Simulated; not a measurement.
# Geometry relaxation, with input and output: AlP₂ (part 1 of 2)

The run: geometry relaxation of AlP₂ (R-3m, 3 atoms in the cell). Method and program: DFT PBE, scalar-relativistic, plane waves, PAW, no spin polarisation.

The structure was made by swapping elements on the sites of another compound; it need not be a known phase. It belongs to a series of runs on one base structure; here: cadmium chloride type (R-3m, No. 166).

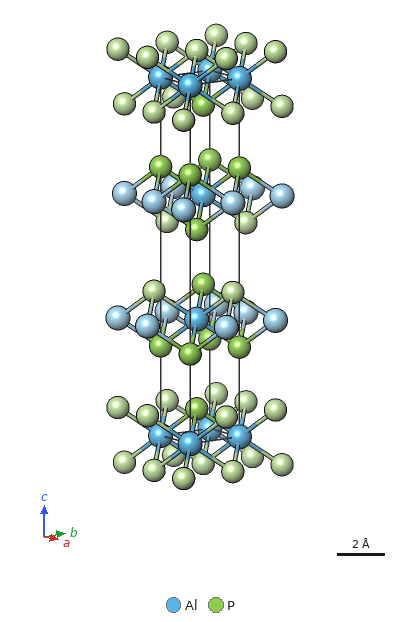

The input geometry (ball-and-stick view of the cell 3 times as large as that of the calculation, set on its symmetry axes, seen slightly off an axis; neighbours outside the cell are drawn fainter). Near neighbours in the crystal (not all of them lie inside the picture): Al has 6 P at 2.34 Å; P has 3 Al at 2.34 Å.

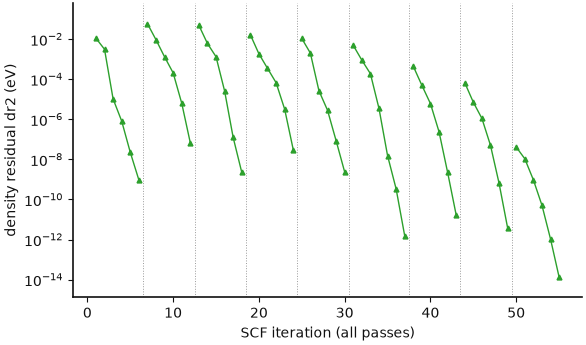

Convergence of the self-consistent field: density residual dr2 against the SCF iteration. The dotted lines part the SCF passes of the relaxation: geometry steps, rejected trials and re-solves on a re-selected basis. The 9 passes take 6 to 7 iterations each, 55 in all.

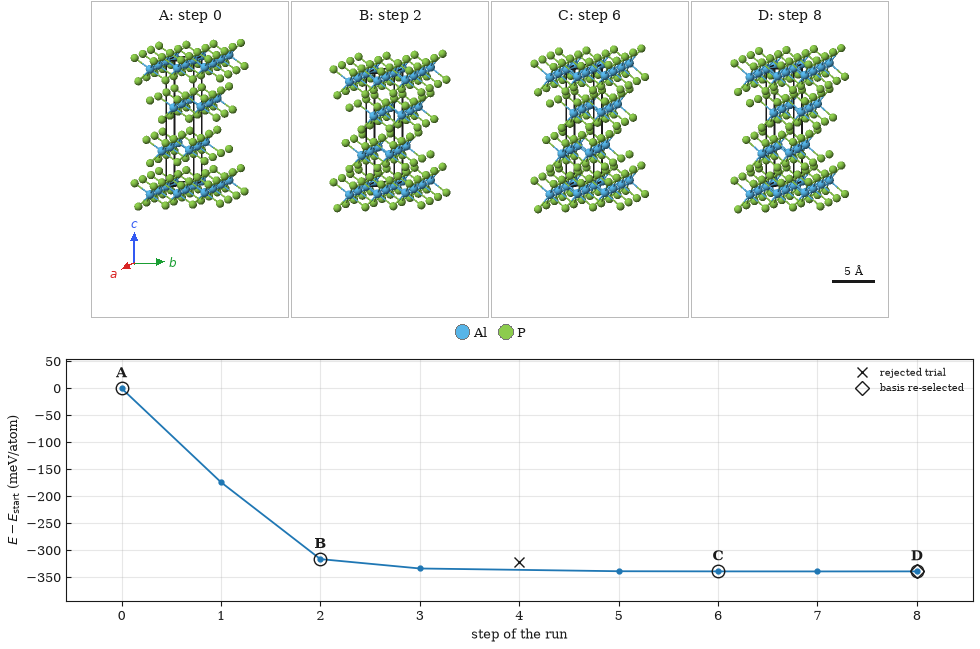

Frames of the relaxation (ball-and-stick view of the cell 3 times as large as that of the calculation, set on its symmetry axes, repeated 3 × 2 × 1, with bonded neighbours outside it, seen slightly off an axis) above the curves, on which the letters mark them (the first geometry is step 0 here and step 1 in the log).

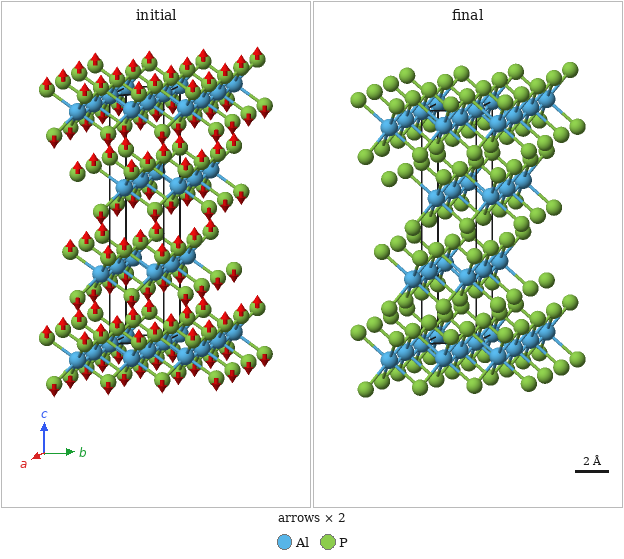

Before (left) and after (right) the relaxation, at one scale (ball-and-stick view of the cell 3 times as large as that of the calculation, set on its symmetry axes, repeated 3 × 2 × 1, with bonded neighbours outside it, seen slightly off an axis). The red arrows give the displacements (without the part carried along by the change of the cell), magnified 2 times. After 7 geometry steps the energy has fallen by 339 meV per atom. Largest force component: 1.8 eV/Å at the start, 0.0014 eV/Å at the end. The pressure goes from 12.25 to −0.02 GPa. The line search rejected the trial step at point 4 (counted from 0) and went back. The largest moves relative to the cell, 0.41 Å, are those of P2 and P3. Al stays in place. The volume changes by −5.2 %, with a = b 3.396 → 3.417 Å (+0.6 %), c 15.384 → 14.411 Å (−6.3 %). Distances before and after: Al1–P2 2.342 → 2.546 Å. Among the angles that change: Al1–P2–Al1 92.9° → 84.3°, P2–Al1–P3 87.1° → 95.7°, P2–Al1–P2 92.9° → 84.3°. The space group stays R-3m (No. 166). A last SCF at the same geometry on a re-selected plane-wave basis shifts the energy by +0.1 meV per atom. (Atoms are counted from 1 in the order of the input.)

The input that produced these results follows, with the program's output.

Input
```yaml
crystal:
  lattice:
    - [1.6978249504, 0.9802396921, 5.1278656756]
    - [-1.6978249504, 0.9802396921, 5.1278656756]
    - [0.0, -1.9604793843, 5.1278656756]
  atoms:
    - { symbol: Al, position: [0.0, 0.0, 0.0] }
    - { symbol: P, position: [0.75, 0.75, 0.75] }
    - { symbol: P, position: [0.25, 0.25, 0.25] }
basis:
  ecutwfc: 420
kpoints:
  mp_grid: { grid: [6, 6, 6] }
hamiltonian:
  xc: pbe
scf:
  occupations: { method: gaussian, width: 0.1 }
  lower_state_search: "off"
output:
  forces: true
  stress: true
  eigenvalues: true
relax:
  adjacent_minimum: "off"
  f_tol: 0.04
  max_steps: 70
  cell: { stress_tol: 0.4 }
```

Command:
```bash
dft run input.yaml --threads 1 --pin off --max-ram 2560MiB --backend cpu --events-out ev --progress --plain --runs-dir out
```

The program's output
```
basis.fft_grid_basis auto: the FFT boxes are laid along the combinations [[1, 0, -1], [0, 1, -1], [0, 0, 1]] of the cell's own vectors, 3.396, 3.396 and 5.490 Å long. The dense box has 24×24×40 points. Along the cell's own vectors, as sized, it would have 40×40×40, 2.78 times as many. Of the 12 symmetry operations that the crystal satisfies within crystal.symmetry.tolerance (time reversal apart; of a slab, those that keep its plane) the dense box along the cell's own vectors carries 12, and the one as laid loses 8 of those. basis.fft_grid_basis: typed keeps the cell's own vectors: state it where this run's energies or levels are differenced outside the engine with another run's, or held beside a run that keeps those vectors.
Engine: dft, x86_64-unknown-linux-gnu
Pseudopotentials: kind: paw
Pseudopotential: Al, paw, valence charge 3, recommended cutoff 420 eV (normal), Al.paw
Pseudopotential: P, paw, valence charge 5, recommended cutoff 420 eV (normal), P.paw
Functional definition: PBE
  parameter kappa = 0.804
  parameter beta = 0.06672455060314922
  exchange = pbe_x(kappa = kappa, mu = beta*pi^2/3)
  correlation = pbe_c(beta = beta)
Crystal: 3 atoms, lattice volume = 51.205 Å³
Basis set: ecut = 420 eV, 1025 PW (Γ), FFT grids on a1−a3, a2−a3, a3, exchange–correlation on 48×48×80 points (8 copies of the dense FFT grid, shifted against one another)
Bands: 11, of which v1, the nominal top of the filled ones, is band 7 counted from 1 (6 counted from 0)
Symmetry: 12 space group operations
Space group: R-3m (ITA 166), of the structure as read, at distance tolerance 3.7e-5 Å
k-points: 32 of 216
Non-local potential: Al, projectors of the file, l = 0: 2, l = 1: 2, l = 2: 1
Non-local potential: P, projectors of the file, l = 0: 2, l = 1: 2, l = 2: 2
PAW form: soft (Blöchl's): semilocal exchange-correlation on the pseudo side does not see the compensation charge
PAW one-centre angular grid: Al, 110 points (default); XC on 64 Gauss nodes
PAW one-centre angular grid: P, 110 points (default); XC on 64 Gauss nodes
Initial density: superposition of atomic densities (neutral atoms: chi_scale 0, normalization atom), corrected by the library's trained network
Initial wavefunctions: pseudopotential atomic-orbital guess
Functional: x = pbe(κ = 0.804, μ = 0.2195149727645171), c = pbe(β = 0.06672455060314922)
SCF iter   1: F=—  HF=-2047.488791 eV  |F-HF|=—  |Δ(HF+E_count)|=         —  Δρ=2.70e-3  dr2=1.11e-2  ethr=1.77e-3  ⟨swp⟩=6.8  Hψ=2801  notcnv=0
preconditioner: auto → none  [metal: Δε(μ)=0.039 eV  Ē_g=9.324 eV  σ=0.100 eV  W_gap=0.22  n_scr=2 (ndim 8)  ℏωp=18.7 eV  f_vac=0.000  D(μ)=3.18/eV (n_scr^D=28)  sad-step TF]
SCF iter   2: F=—  HF=-2047.487553 eV  |F-HF|=—  |Δ(HF+E_count)|=   1.24e-3  Δρ=1.36e-3  dr2=3.13e-3  ethr=8.52e-5  ⟨swp⟩=1.2  Hψ=615  notcnv=0
SCF iter   3: F=—  HF=-2047.486999 eV  |F-HF|=—  |Δ(HF+E_count)|=   5.54e-4  Δρ=1.27e-4  dr2=1.04e-5  ethr=2.41e-5  ⟨swp⟩=2.0  Hψ=444  notcnv=0
SCF iter   4: F=—  HF=-2047.486982 eV  |F-HF|=—  |Δ(HF+E_count)|=   1.72e-5  Δρ=3.05e-5  dr2=8.23e-7  ethr=8.00e-8  ⟨swp⟩=2.0  Hψ=533  notcnv=0
iter 5 did not close the SCF: its close was put off for the readings that it lacked (scf_convergence_deferred on its scf_iter line)
SCF iter   5: F=-2047.486982 eV  HF=-2047.486982 eV  |F-HF|=9.48e-9  |Δ(HF+E_count)|=   1.96e-7  Δρ=6.31e-6  dr2=2.28e-8  ethr=6.33e-9  ⟨swp⟩=2.7  Hψ=543  notcnv=0
SCF iter   6: F=-2047.486982 eV  HF=-2047.486982 eV  |F-HF|=6.99e-10  |Δ(HF+E_count)|=  7.35e-10  Δρ=8.16e-7  dr2=9.58e-10  ethr=1.75e-10  ⟨swp⟩=5.9  Hψ=2103  notcnv=0
SCF 1 converged in 6 iterations: F = -2047.486982 eV  dr2 = 9.58e-10
  greatest PAW one-centre occupation: 0.829 electrons in one spin orbital (limit 2), on the P atom at site 2 (counted from 0), in its partial waves of l = 0
relax step   1: F+E_penalty+E_count = -2047.48698183 eV  Δ(F+E_penalty+E_count) = +0.000e0 eV  max|allowed force component| = 1.834e0 eV/Å  Δτ_max = 0.0000 Å  P = +12.246 GPa  Ω = 51.205 Å³  (6 SCF iters, dr2 threshold 1.00e-7 eV, accepted)
Crystal: 3 atoms, lattice volume = 50.811 Å³
Basis set: ecut = 420 eV, 1001 PW (Γ), FFT grids on a1−a3, a2−a3, a3, exchange–correlation on 48×48×80 points (8 copies of the dense FFT grid, shifted against one another)
Initial density: handed on by an earlier stage of this run
Initial wavefunctions: those handed on with the density
iter 1 solved again at ethr=4.57e-4 eV; its pass at ethr=3.10e-3 eV (dr2=5.94e-2 eV) is discarded
SCF iter   1: F=—  HF=-2048.023779 eV  |F-HF|=—  |Δ(HF+E_count)|=         —  Δρ=7.97e-3  dr2=5.95e-2  ethr=4.57e-4  ⟨swp⟩=1.2  Hψ=3220  notcnv=0
preconditioner: auto → none  [metal: Δε(μ)=0.042 eV  Ē_g=9.255 eV  σ=0.100 eV  W_gap=0.23  n_scr=8 (ndim 8)  ℏωp=18.8 eV  f_vac=0.000  D(μ)=2.26/eV (n_scr^D=22)]
SCF iter   2: F=—  HF=-2048.010667 eV  |F-HF|=—  |Δ(HF+E_count)|=   1.31e-2  Δρ=3.79e-3  dr2=9.36e-3  ethr=4.57e-4  ⟨swp⟩=2.2  Hψ=628  notcnv=0
SCF iter   3: F=—  HF=-2048.008722 eV  |F-HF|=—  |Δ(HF+E_count)|=   1.94e-3  Δρ=1.75e-3  dr2=1.31e-3  ethr=7.20e-5  ⟨swp⟩=2.1  Hψ=472  notcnv=0
SCF iter   4: F=—  HF=-2048.008628 eV  |F-HF|=—  |Δ(HF+E_count)|=   9.40e-5  Δρ=7.19e-4  dr2=2.08e-4  ethr=1.01e-5  ⟨swp⟩=1.2  Hψ=367  notcnv=0
SCF iter   5: F=—  HF=-2048.008602 eV  |F-HF|=—  |Δ(HF+E_count)|=   2.59e-5  Δρ=1.31e-4  dr2=6.41e-6  ethr=1.60e-6  ⟨swp⟩=2.2  Hψ=501  notcnv=0
SCF iter   6: F=-2048.008602 eV  HF=-2048.008602 eV  |F-HF|=6.23e-9  |Δ(HF+E_count)|=   2.96e-7  Δρ=1.38e-5  dr2=6.77e-8  ethr=2.31e-9  ⟨swp⟩=6.1  Hψ=2367  notcnv=0
SCF 2 converged in 6 iterations: F = -2048.008602 eV  dr2 = 6.77e-8
  greatest PAW one-centre occupation: 0.822 electrons in one spin orbital (limit 2), on the P atom at site 2 (counted from 0), in its partial waves of l = 0
relax step   2: F+E_penalty+E_count = -2048.00860248 eV  Δ(F+E_penalty+E_count) = -5.216e-1 eV  max|allowed force component| = 1.344e0 eV/Å  Δτ_max = 0.1360 Å  P = +4.505 GPa  Ω = 50.811 Å³  energy of the carried Pulay correction = +8.733e-5 eV  (6 SCF iters, dr2 threshold 3.00e-7 eV, accepted)
Crystal: 3 atoms, lattice volume = 48.715 Å³
Basis set: ecut = 420 eV, 963 PW (Γ), FFT grids on a1−a3, a2−a3, a3, exchange–correlation on 48×48×80 points (8 copies of the dense FFT grid, shifted against one another)
iter 1 solved again at ethr=3.77e-4 eV; its pass at ethr=3.10e-3 eV (dr2=4.90e-2 eV) is discarded
SCF iter   1: F=—  HF=-2048.444056 eV  |F-HF|=—  |Δ(HF+E_count)|=         —  Δρ=9.51e-3  dr2=4.92e-2  ethr=3.77e-4  ⟨swp⟩=1.2  Hψ=3280  notcnv=0
preconditioner: auto → none  [insulator: Δε(μ)=0.157 eV  Ē_g=9.446 eV  σ=0.100 eV  W_gap=0.55  n_scr=8 (ndim 8)  ℏωp=19.2 eV  f_vac=0.000  D(μ)=1.26/eV (n_scr^D=8)  ε∞_Penn≈5.1]
SCF iter   2: F=—  HF=-2048.435742 eV  |F-HF|=—  |Δ(HF+E_count)|=   8.31e-3  Δρ=4.29e-3  dr2=6.07e-3  ethr=3.77e-4  ⟨swp⟩=2.4  Hψ=599  notcnv=0
SCF iter   3: F=—  HF=-2048.435938 eV  |F-HF|=—  |Δ(HF+E_count)|=   1.96e-4  Δρ=1.53e-3  dr2=1.33e-3  ethr=4.67e-5  ⟨swp⟩=2.3  Hψ=516  notcnv=0
SCF iter   4: F=—  HF=-2048.435824 eV  |F-HF|=—  |Δ(HF+E_count)|=   1.14e-4  Δρ=2.71e-4  dr2=2.61e-5  ethr=1.02e-5  ⟨swp⟩=2.3  Hψ=474  notcnv=0
SCF iter   5: F=—  HF=-2048.435819 eV  |F-HF|=—  |Δ(HF+E_count)|=   4.46e-6  Δρ=2.09e-5  dr2=1.24e-7  ethr=2.00e-7  ⟨swp⟩=2.6  Hψ=552  notcnv=0
SCF iter   6: F=-2048.435819 eV  HF=-2048.435819 eV  |F-HF|=1.98e-9  |Δ(HF+E_count)|=   1.40e-7  Δρ=2.55e-6  dr2=2.28e-9  ethr=9.53e-10  ⟨swp⟩=4.8  Hψ=2089  notcnv=0
SCF 3 converged in 6 iterations: F = -2048.435819 eV  dr2 = 2.28e-9
  greatest PAW one-centre occupation: 0.814 electrons in one spin orbital (limit 2), on the P atom at site 2 (counted from 0), in its partial waves of l = 0
relax step   3: F+E_penalty+E_count = -2048.43581933 eV  Δ(F+E_penalty+E_count) = -4.272e-1 eV  max|allowed force component| = 6.415e-1 eV/Å  Δτ_max = 0.1806 Å  P = +2.607 GPa  Ω = 48.715 Å³  energy of the carried Pulay correction = +5.631e-4 eV  (6 SCF iters, dr2 threshold 3.00e-7 eV, accepted)
Crystal: 3 atoms, lattice volume = 49.551 Å³
Basis set: ecut = 420 eV, 975 PW (Γ), FFT grids on a1−a3, a2−a3, a3, exchange–correlation on 48×48×80 points (8 copies of the dense FFT grid, shifted against one another)
iter 1 solved again at ethr=1.37e-4 eV; its pass at ethr=3.10e-3 eV (dr2=1.78e-2 eV) is discarded
SCF iter   1: F=—  HF=-2048.490922 eV  |F-HF|=—  |Δ(HF+E_count)|=         —  Δρ=4.52e-3  dr2=1.67e-2  ethr=1.37e-4  ⟨swp⟩=1.6  Hψ=3124  notcnv=0
preconditioner: auto → none  [metal: Δε(μ)=0.063 eV  Ē_g=9.328 eV  σ=0.100 eV  W_gap=0.34  n_scr=8 (ndim 8)  ℏωp=19.0 eV  f_vac=0.000  D(μ)=1.94/eV (n_scr^D=16)]
SCF iter   2: F=—  HF=-2048.487956 eV  |F-HF|=—  |Δ(HF+E_count)|=   2.97e-3  Δρ=2.01e-3  dr2=1.86e-3  ethr=1.29e-4  ⟨swp⟩=2.0  Hψ=494  notcnv=0
SCF iter   3: F=—  HF=-2048.487810 eV  |F-HF|=—  |Δ(HF+E_count)|=   1.47e-4  Δρ=1.06e-3  dr2=3.51e-4  ethr=1.43e-5  ⟨swp⟩=2.4  Hψ=477  notcnv=0
SCF iter   4: F=—  HF=-2048.487854 eV  |F-HF|=—  |Δ(HF+E_count)|=   4.45e-5  Δρ=4.58e-4  dr2=6.77e-5  ethr=2.70e-6  ⟨swp⟩=1.1  Hψ=354  notcnv=0
SCF iter   5: F=—  HF=-2048.487865 eV  |F-HF|=—  |Δ(HF+E_count)|=   1.04e-5  Δρ=9.80e-5  dr2=3.25e-6  ethr=5.21e-7  ⟨swp⟩=1.1  Hψ=358  notcnv=0
SCF iter   6: F=-2048.487865 eV  HF=-2048.487865 eV  |F-HF|=6.93e-9  |Δ(HF+E_count)|=   4.23e-7  Δρ=1.06e-5  dr2=3.12e-8  ethr=2.31e-9  ⟨swp⟩=5.7  Hψ=2150  notcnv=0
SCF 4 converged in 6 iterations: F = -2048.487865 eV  dr2 = 3.12e-8
  greatest PAW one-centre occupation: 0.811 electrons in one spin orbital (limit 2), on the P atom at site 2 (counted from 0), in its partial waves of l = 0
relax step   4: F+E_penalty+E_count = -2048.48786494 eV  Δ(F+E_penalty+E_count) = -5.205e-2 eV  max|allowed force component| = 2.811e-1 eV/Å  Δτ_max = 0.0700 Å  P = -1.043 GPa  Ω = 49.551 Å³  energy of the carried Pulay correction = +3.708e-4 eV  (6 SCF iters, dr2 threshold 3.00e-7 eV, accepted)
Crystal: 3 atoms, lattice volume = 47.664 Å³
Basis set: ecut = 420 eV, 939 PW (Γ), FFT grids on a1−a3, a2−a3, a3, exchange–correlation on 48×48×80 points (8 copies of the dense FFT grid, shifted against one another)
iter 1 solved again at ethr=8.46e-5 eV; its pass at ethr=3.10e-3 eV (dr2=1.10e-2 eV) is discarded
```

The PBE cell relaxation behind this (3 atoms in its input) took 23 s (wall time) on one thread of Intel Xeon Platinum 8259CL (Skylake/Cascade Lake), with a peak memory of 0.38 GiB. The host was shared with other jobs. The program was a development build.
